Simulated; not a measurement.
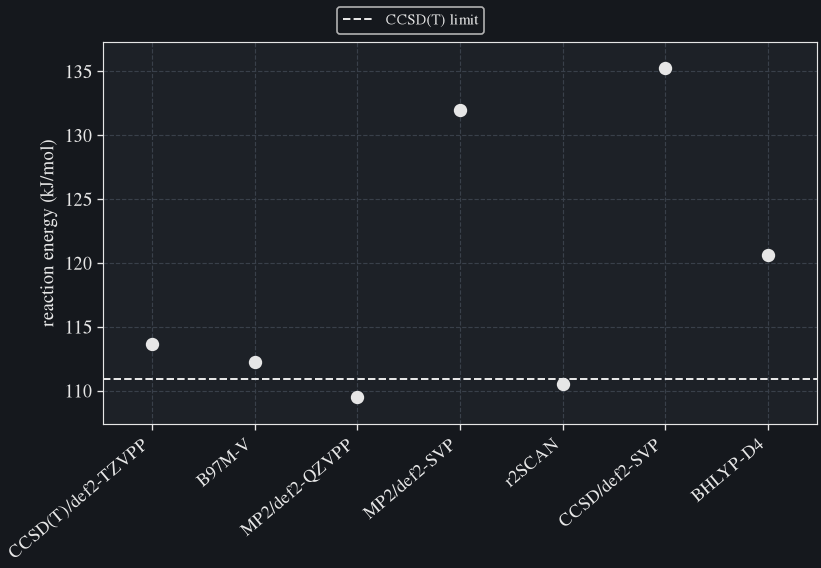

Electronic reaction energy of CH₇BOSi (BO[SiH2]C) + C₃H₆ (C1CC1) → C₃H₇B (BC1CC1) + CH₆OSi (C[SiH2]O) (SMILES in brackets) at several levels (functionals in def2-TZVPP unless a basis is named), isolated molecules at PBE0-D4 triple-zeta geometries, minima by their frequencies, no zero-point or thermal terms. The line is frozen-core CCSD(T) at the basis limit (MP2 extrapolated from triple and quadruple zeta, plus CCSD(T) less MP2 in a smaller set). No dispersion term is added to r2SCAN. The distance of CCSD(T)/def2-TZVPP, MP2/def2-QZVPP, MP2/def2-SVP and CCSD/def2-SVP to the limit includes basis error.

> What do zero-point energy and temperature add?

Zero-point change −3.7 kJ/mol; at 298.15 K and 1 bar the CCSD(T) limit plus thermal terms gives an enthalpy of reaction of 107.8 and a free energy of 102.7 kJ/mol (harmonic PBE0-D4 modes, ideal gas).

> Which level comes closest to the line (CCSD(T) limit), and which misses most?

Closest r2SCAN (110.5 kJ/mol), against 110.9 kJ/mol; farthest CCSD/def2-SVP (135.3 kJ/mol).

Caveats: one conformer of each flexible molecule.
